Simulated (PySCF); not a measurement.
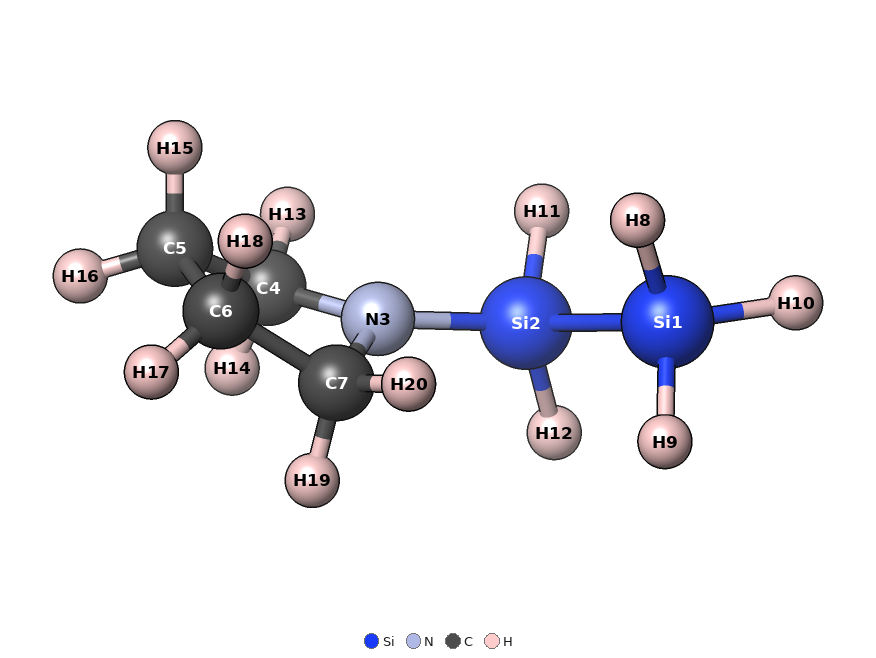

The geometry was computed by an optimisation with PBE0-D3(BJ)/def2-SVP. No frequency run is at hand to confirm it as a minimum. Method: delta-SCF UKS SCAN, pcX-2 on the ionised atom, pcseg-1 elsewhere, spin-free X2C (PySCF 2.14.0).

Give the core-electron binding energies (to vacuum; p and d levels without spin–orbit splitting) of Si1 1s, Si1 2p, Si2 1s, Si2 2p, N3 1s, C4 1s, C5 1s.

```
atom  level  binding energy (eV)
 Si1     1s               1846.0
 Si1     2p                106.5
 Si2     1s               1846.2
 Si2     2p                106.6
  N3     1s                404.0
  C4     1s                291.2
  C5     1s                290.5
```

Cost: the PySCF run behind this (20 atoms in its input) took 89 s (wall time) on one thread (processor not recorded).
